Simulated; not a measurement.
# Molecular dynamics of TiSi$_{16}$ (part 4 of 4)

Continued. System: TiSi$_{16}$ (defect cell, 17 atoms in the cell). Method: DFT PBE, scalar-relativistic, plane waves, PAW, PAW set soft_1, no spin polarisation; cutoff 420 eV, 2×2×2 k-mesh, Fermi–Dirac smearing of 0.02 eV. It belongs to a series of runs on one base structure; here: dynamics from the start.

Geometry of the input (Å; fractional positions):
```
0.0000  5.4300  5.4300
5.4300  0.0000  5.4300
5.4300  5.4300  0.0000
Si 0.0076  -0.0017  0.0063
Si 0.1276  0.1319  0.1262
Si 0.0088  0.0003  0.4994
Si 0.1425  0.1243  0.6233
Si 0.0029  0.5024  0.0015
Si 0.1264  0.6259  0.1249
Si 0.0077  0.5073  0.4974
Si 0.1276  0.6272  0.6309
Si 0.5008  0.0003  0.0073
Si 0.6246  0.1241  0.1412
Si 0.5056  0.0052  0.5042
Si 0.6263  0.1260  0.6249
Si 0.4989  0.5071  0.0062
Si 0.6324  0.6271  0.1262
Si 0.5008  0.5084  0.4993
Si 0.6247  0.6421  0.6232
Ti 0.7551  0.2546  0.7537
```

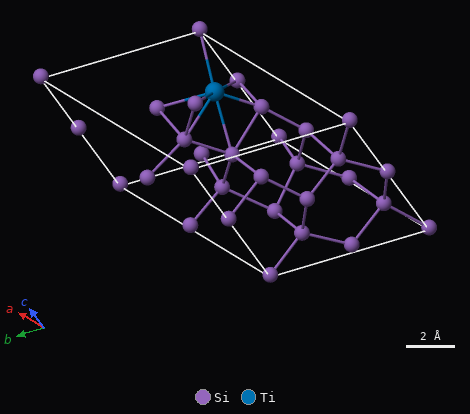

*The geometry at step 135 of the log (ball-and-stick view of the cell of the calculation, seen at an oblique angle).*

Trajectory as extended XYZ, continued
```
17
Lattice="0.0000 5.4300 5.4300 5.4300 0.0000 5.4300 5.4300 5.4300 0.0000" Properties=species:S:1:pos:R:3:forces:R:3 step=105 time_fs=210.0 energy=-12668.93353 temperature=697.5
Si   -0.1279    0.0997    0.1726    0.2829  -1.0899   0.2269
Si    1.3166    1.4850    1.2522    0.7930   1.0036   0.3800
Si    2.7623    2.9214   -0.0575   -1.2527   0.1514  -0.1922
Si    4.0607    3.9420    1.5861   -0.6192   1.2387   0.7892
Si    2.8707    0.1772    2.4372   -0.9093   0.2172   0.7916
Si    4.2312    1.2787    4.0256   -0.8346   0.6017  -0.6686
Si    5.7201    2.6109    2.7975   -0.8265  -0.9148  -0.7995
Si    6.8308    4.2293    3.7642    2.1808   0.5730   0.9326
Si   -0.0618    2.8900    2.6090    0.3227  -0.1115   0.1496
Si    1.3121    4.2374    4.0804    0.1544  -0.1211   0.0017
Si    2.7313    5.4900    2.8408    1.1498  -0.3687   0.2213
Si    4.0752    6.9645    4.0757    0.4842  -0.7857  -0.3237
Si    2.8882    2.7092    5.3420    0.6816   1.3292  -0.7538
Si    4.1956    4.3149    6.5572   -0.8549  -1.9369   0.7038
Si    5.6814    5.3892    5.3616    0.6576   2.2693  -0.6818
Si    7.2015    6.8292    6.7325   -0.8195  -1.0794   0.5475
Ti    5.5927    8.2552    5.6118   -0.5903  -0.9762  -1.3246
17
Lattice="0.0000 5.4300 5.4300 5.4300 0.0000 5.4300 5.4300 5.4300 0.0000" Properties=species:S:1:pos:R:3:forces:R:3 step=111 time_fs=222.0 energy=-12668.88962 temperature=680.4
Si   -0.1576    0.1240    0.1508   -0.0331  -1.6921  -0.1535
Si    1.2219    1.4752    1.2599    2.2570   0.8639  -0.0010
Si    2.7234    2.9920   -0.1242   -0.9380  -0.4436   0.7978
Si    3.9606    4.0595    1.5682    0.9638  -0.2731  -0.4903
Si    2.8208    0.2152    2.5599   -0.7339  -0.3122  -1.0436
Si    4.1981    1.3153    4.0045   -0.3338   0.9919   0.1655
Si    5.7327    2.6099    2.8073   -1.0165  -0.2240  -1.0791
Si    6.8459    4.2616    3.7967    1.4106   0.1381   0.5327
Si    0.0153    2.9035    2.5434   -0.4994  -0.1415   1.2792
Si    1.3473    4.2035    4.0412    0.1482   0.3476   0.1199
Si    2.7346    5.5149    2.8621    1.4050  -0.2943   1.1886
Si    4.0901    6.9749    4.1395    0.4425  -0.7849  -0.8919
Si    2.9162    2.7604    5.3974   -0.3452  -0.3444  -1.0950
Si    4.1263    4.2131    6.6021    0.2787   0.7729   0.8865
Si    5.7095    5.3949    5.3781   -0.5333   1.5127   0.4419
Si    7.1968    6.7907    6.8116   -0.9975   0.1826  -0.9381
Ti    5.6688    8.2276    5.5295   -1.4751  -0.2996   0.2804
17
Lattice="0.0000 5.4300 5.4300 5.4300 0.0000 5.4300 5.4300 5.4300 0.0000" Properties=species:S:1:pos:R:3:forces:R:3 step=117 time_fs=234.0 energy=-12668.71790 temperature=549.9
Si   -0.2149    0.0823    0.1322    0.7381  -0.5382  -0.2352
Si    1.2331    1.5212    1.2533    1.7090  -0.5011  -0.9465
Si    2.6764    3.0258   -0.1756    0.1138  -1.0090   1.5541
Si    3.9300    4.1326    1.5299    0.9631  -0.8819  -0.6538
Si    2.7411    0.2160    2.6043    0.3684   0.3742  -1.6884
Si    4.1483    1.3645    4.0012   -0.0733   0.4270   0.3125
Si    5.6796    2.5962    2.7604   -0.4213   1.0723  -0.4142
Si    6.9082    4.3141    3.8486   -1.0466  -0.7293   0.2743
Si    0.1148    2.9137    2.5533   -1.4117   0.1439   1.2577
Si    1.4075    4.1486    3.9997    0.3850   0.8897   0.4624
Si    2.7991    5.5327    2.8990    0.8441  -0.3108   1.1370
Si    4.1145    6.9418    4.1822    0.2835  -0.2213  -0.9602
Si    2.9491    2.7847    5.4569   -1.5690  -1.5892  -1.5850
Si    4.0671    4.1516    6.6699    1.6099   2.3200   1.4467
Si    5.6846    5.4847    5.4130   -0.7596   0.0120   0.5201
Si    7.1374    6.7433    6.8698   -0.6725   0.7023  -1.3913
Ti    5.6684    8.2319    5.4680   -1.0607  -0.1606   0.9098
17
Lattice="0.0000 5.4300 5.4300 5.4300 0.0000 5.4300 5.4300 5.4300 0.0000" Properties=species:S:1:pos:R:3:forces:R:3 step=123 time_fs=246.0 energy=-12669.17577 temperature=653.1
Si   -0.2786    0.0222    0.1241    1.9069   1.1793  -1.0123
Si    1.2964    1.5648    1.2137    0.0241  -0.7328  -0.7877
Si    2.6742    2.9943   -0.1430    0.6907  -1.0246   1.3106
Si    3.9885    4.1351    1.4575   -0.2270  -0.7764   0.8969
Si    2.6834    0.2412    2.5430    0.8597   0.1115  -0.5631
Si    4.1291    1.4017    3.9835   -0.0835  -0.4379  -0.0374
Si    5.6387    2.6404    2.7379   -0.0747   1.2124  -0.0896
Si    6.9617    4.2910    3.9073   -1.8537   0.0990  -0.0668
Si    0.1932    2.9484    2.6304   -1.3845  -0.3279   0.2772
Si    1.4789    4.1458    4.0454    0.3956   1.0772   0.7347
Si    2.9005    5.5497    2.9643   -0.4286  -0.6929  -0.6902
Si    4.1434    6.9265    4.1721    0.6032   0.4266  -0.4992
Si    2.9244    2.7209    5.4439   -0.6852  -0.1024  -0.2868
Si    4.0777    4.1608    6.7638    0.7538   0.9889   0.3579
Si    5.5950    5.5115    5.4636   -0.0224  -0.6873  -0.0292
Si    7.0624    6.7356    6.8584    0.1444  -0.1828  -0.2682
Ti    5.6121    8.2421    5.4634   -0.6188  -0.1298   0.7532
17
Lattice="0.0000 5.4300 5.4300 5.4300 0.0000 5.4300 5.4300 5.4300 0.0000" Properties=species:S:1:pos:R:3:forces:R:3 step=129 time_fs=258.0 energy=-12669.03872 temperature=635.4
Si   -0.2668    0.0311    0.0760    1.9130   0.6463  -0.2469
Si    1.3586    1.6182    1.1217   -1.6476  -1.3704   1.0528
Si    2.6891    2.9408   -0.0520    0.7750   0.2677  -0.5942
Si    4.0082    4.0422    1.4375   -0.5121   1.0180   1.7616
Si    2.7185    0.3034    2.4725    0.1922  -0.7530   0.6573
Si    4.1495    1.4105    3.9978   -0.1552  -0.6639  -1.0369
Si    5.5884    2.7136    2.7543    0.4763   0.5404  -0.1382
Si    6.9513    4.2516    3.9531   -0.9583   1.0474  -0.3704
Si    0.2463    3.0064    2.7053   -0.5351  -0.7437  -0.1664
Si    1.5849    4.2059    4.1456   -0.4878   0.3626   0.6784
Si    2.9615    5.5757    2.9807   -0.6080  -0.9509  -1.5749
Si    4.1400    6.9553    4.1856    0.7559   0.2316  -0.5513
Si    2.9099    2.6428    5.3871   -0.4137   1.1413   1.2909
Si    4.1295    4.1664    6.8624   -0.2647   0.0336  -0.6711
Si    5.5335    5.4982    5.5080    0.3913  -0.7245  -0.4416
Si    7.0262    6.7097    6.8463    0.1231   0.0187   0.1357
Ti    5.5319    8.2393    5.4913    0.9557  -0.1012   0.2150
17
Lattice="0.0000 5.4300 5.4300 5.4300 0.0000 5.4300 5.4300 5.4300 0.0000" Properties=species:S:1:pos:R:3:forces:R:3 step=135 time_fs=270.0 energy=-12668.92850 temperature=631.7
Si   -0.1518    0.0906    0.0195    0.9644  -0.2551   0.4590
Si    1.3644    1.6341    1.1080   -1.8028  -1.5990   2.0816
Si    2.6989    2.9289    0.0219    0.7838   1.2245  -1.4753
Si    4.0102    4.0337    1.5055    0.2105   1.1692   0.4785
Si    2.7881    0.3444    2.4778   -0.8940  -0.9702   0.5395
Si    4.1717    1.4195    3.9681    0.0422   0.0369  -0.5911
Si    5.6036    2.7832    2.7485    0.2833  -0.4391  -0.1234
Si    6.9044    4.2515    3.9750    0.2897   1.1501  -0.1489
Si    0.2260    3.0420    2.7515    0.2492  -0.5827   0.0101
Si    1.6743    4.2547    4.2738   -1.1124  -0.0167  -0.1548
Si    3.0065    5.5436    2.9430   -0.6001  -0.0396  -0.6672
Si    4.1403    7.0386    4.1681   -0.1037  -1.0103  -1.3761
Si    2.8691    2.5968    5.3967    0.3096   0.9990   1.4448
Si    4.1505    4.2016    6.8982   -0.6951  -0.6361  -0.8947
Si    5.5130    5.4502    5.5150    0.2635  -0.0679  -0.7133
Si    7.0147    6.6489    6.8328    0.0313   0.3324   0.4000
Ti    5.4918    8.2136    5.5031    1.7805   0.7047   0.7312
17
Lattice="0.0000 5.4300 5.4300 5.4300 0.0000 5.4300 5.4300 5.4300 0.0000" Properties=species:S:1:pos:R:3:forces:R:3 step=142 time_fs=284.0 energy=-12668.99322 temperature=664.9
Si   -0.0003    0.1740   -0.0541   -0.6356  -1.1298   0.6322
Si    1.2545    1.5707    1.2130    0.7648   0.5059   1.3919
Si    2.7305    2.9501    0.0453   -0.7082   0.0148  -0.4706
Si    3.9972    4.1095    1.5814    1.7626  -0.8229  -1.8571
Si    2.7918    0.2700    2.5161   -1.3787  -0.2189   0.5202
Si    4.1748    1.4161    3.9499   -0.2691   0.8912  -0.0284
Si    5.6489    2.7932    2.7185   -0.1849  -0.3037   0.4924
Si    6.8657    4.3022    4.0240    1.0908  -0.0642  -0.6966
Si    0.1867    3.0741    2.7874    0.3882  -0.3976   0.1521
Si    1.6810    4.3333    4.3755   -0.5740  -0.3192  -1.0038
Si    3.0572    5.5085    2.8910   -1.8339   1.1457   0.9462
Si    4.1233    7.0685    4.0854    0.1733  -0.7081  -0.4980
Si    2.8323    2.6346    5.5027    0.7960   0.2161   0.2463
Si    4.1278    4.2079    6.8698   -0.4469  -1.0168  -0.4607
Si    5.5652    5.3816    5.5394   -0.5084   1.0716  -0.5245
Si    6.9820    6.6311    6.8639    0.2622   0.0801   0.6429
Ti    5.4738    8.1903    5.5303    1.3019   1.0556   0.5157
17
Lattice="0.0000 5.4300 5.4300 5.4300 0.0000 5.4300 5.4300 5.4300 0.0000" Properties=species:S:1:pos:R:3:forces:R:3 step=148 time_fs=296.0 energy=-12668.98049 temperature=616.3
Si    0.0464    0.1893   -0.0804   -1.7709  -0.2113   1.0107
Si    1.1736    1.5562    1.3326    1.3002   0.8026   0.4332
Si    2.7106    2.9417    0.0238   -0.5630  -0.4548   0.2997
Si    4.0396    4.1417    1.5711    1.3261  -0.6591  -1.6286
Si    2.6911    0.1979    2.5567    0.0501   0.2536   0.1683
Si    4.1141    1.4437    3.9800   -0.1824   0.5387  -0.1458
Si    5.7000    2.7751    2.7451   -0.7947  -0.0594   0.7825
Si    6.8715    4.3441    4.0580    1.1209  -1.2120  -1.1236
Si    0.1510    3.1216    2.7861    0.4085  -0.5302   0.7025
Si    1.6364    4.4150    4.4234    0.2550  -1.6307  -1.0146
Si    2.9843    5.4967    2.9218   -1.1790   0.5127   0.1024
Si    4.1175    7.0219    4.0618    0.6096   0.0999   0.3054
Si    2.8245    2.6542    5.6117    0.1469  -0.1469  -0.8541
Si    4.1064    4.1524    6.8155   -0.4669   0.3999   0.2178
Si    5.6059    5.3585    5.5259   -1.5748   1.3761   0.1982
Si    6.9403    6.6093    6.8833    0.5612  -0.0413   0.7293
Ti    5.4911    8.1826    5.5669    0.7530   0.9623  -0.1831
17
Lattice="0.0000 5.4300 5.4300 5.4300 0.0000 5.4300 5.4300 5.4300 0.0000" Properties=species:S:1:pos:R:3:forces:R:3 step=154 time_fs=308.0 energy=-12668.92222 temperature=574.3
Si    0.0020    0.1613   -0.0450   -1.5993   0.7936   1.1499
Si    1.1850    1.5362    1.4350    0.6814   0.6348  -0.7742
Si    2.6716    2.9268    0.0065    0.2362  -0.7297   0.9085
Si    4.1157    4.1903    1.5071    0.0686  -0.0919  -0.3742
Si    2.6179    0.1328    2.5877    1.5693   0.9165  -0.4129
Si    4.0341    1.4821    4.0250    0.3264   0.0113  -0.3724
Si    5.7407    2.7407    2.7675   -1.3159   0.1986   0.8709
Si    6.9388    4.3331    4.0467   -0.7594  -1.2705   0.3203
Si    0.1291    3.1214    2.7853   -0.0584  -0.3582   0.5479
Si    1.5803    4.4014    4.4261    0.2811  -1.7729  -0.7289
Si    2.8794    5.5046    2.9656    0.2569  -0.6468  -0.7512
Si    4.0978    6.9871    4.0491    0.8857   0.7232   0.7927
Si    2.8268    2.7017    5.6829   -1.1286  -1.6432  -1.7419
Si    4.0503    4.1200    6.7418    0.9904   1.9273   1.6395
Si    5.5865    5.4225    5.5339   -1.1296   0.3156  -0.6509
Si    6.9374    6.5722    6.9286    0.4531   0.4327   0.1498
Ti    5.5294    8.1736    5.5914    0.2421   0.5596  -0.5729
17
Lattice="0.0000 5.4300 5.4300 5.4300 0.0000 5.4300 5.4300 5.4300 0.0000" Properties=species:S:1:pos:R:3:forces:R:3 step=160 time_fs=320.0 energy=-12669.07920 temperature=661.9
Si   -0.0911    0.1506    0.0332   -0.1742   1.0590   0.1395
Si    1.2244    1.5183    1.5026    0.2929   0.3904  -1.1560
Si    2.6176    2.9079   -0.0112    1.1581  -1.2072   1.5860
Si    4.1528    4.2020    1.4777   -0.9023  -0.2827   0.5691
Si    2.6989    0.0738    2.5660    0.1126   1.7095   0.8318
Si    3.9403    1.5259    4.0681    1.4296  -0.7957  -1.0132
Si    5.7430    2.7242    2.8059   -1.3875   0.0007   0.4999
Si    6.9748    4.2763    4.0496   -1.4957   0.1757   0.0481
Si    0.1390    3.1276    2.8231   -0.2870  -0.4077  -0.1715
Si    1.5303    4.3282    4.3744   -0.0957  -0.5542  -0.0767
Si    2.8580    5.4947    2.9696    1.3677  -1.0077   0.0910
Si    4.1359    7.0119    4.0421   -0.1253   0.3403   0.2840
Si    2.7823    2.6255    5.6837   -0.7073  -0.1113  -0.2985
Si    4.0095    4.1641    6.7854    1.6148   0.0432   0.0181
Si    5.4971    5.5194    5.4813   -0.1097  -0.5310  -0.4218
Si    6.9508    6.5167    6.9969   -0.8477   1.0453  -0.8686
Ti    5.5395    8.1920    5.5898    0.1567   0.1334  -0.0615
```

Results in brief

```tsv
quantity	value
outcome	finished
mean temperature over the second half	638 K
trajectory	160 steps, 320 fs
ensemble	nvt_langevin
temperature in the input	600.0 K
time step	2 fs
electrons treated	76
potential energy (free energy of the electrons) (last step)	−12669.0792 eV
Fermi energy (last step)	7.506 eV
largest force (length of the vector) (last step)	2.305 eV/Å
hardware	1 thread of Arm Neoverse V2, 24 GiB of memory available, shared host
wall time	13 min
peak memory	0.6 GiB
```

Notes

The input asks for low accuracy. The k-point mesh may be coarse for a cell of this size, so the results may not be converged. So short a trajectory is not equilibrated. The logged temperature at the start can lie below the typed one, since it is counted over all degrees of freedom.
